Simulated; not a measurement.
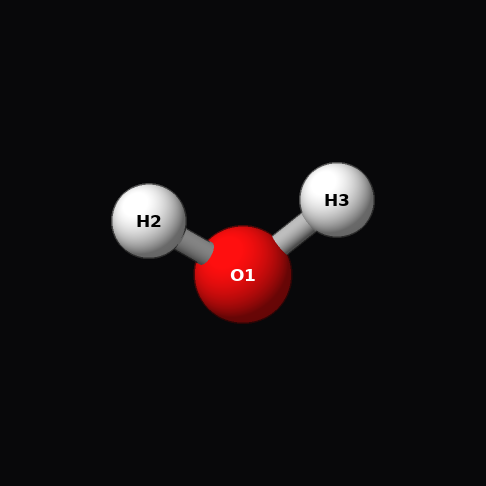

The questions are on Mulliken charges. The geometry was computed by an optimisation with PBE0-D4/def2-TZVP. Properties computed with RKS PBE0-D4/def2-TZVP.

List the Mulliken charges.

```
atom  value (e)
  O1      −0.65
  H2       0.32
  H3       0.32
```

Mulliken values depend strongly on the basis set and can even reverse the polarity of a bond.

The PBE0-D4/def2-TZVP vibrational analysis behind this (3 atoms in its input) took 1.9 s (wall time) on 8 threads of Intel Xeon at 2.5 GHz. The host was shared, so the time is rough. The program was a development build.
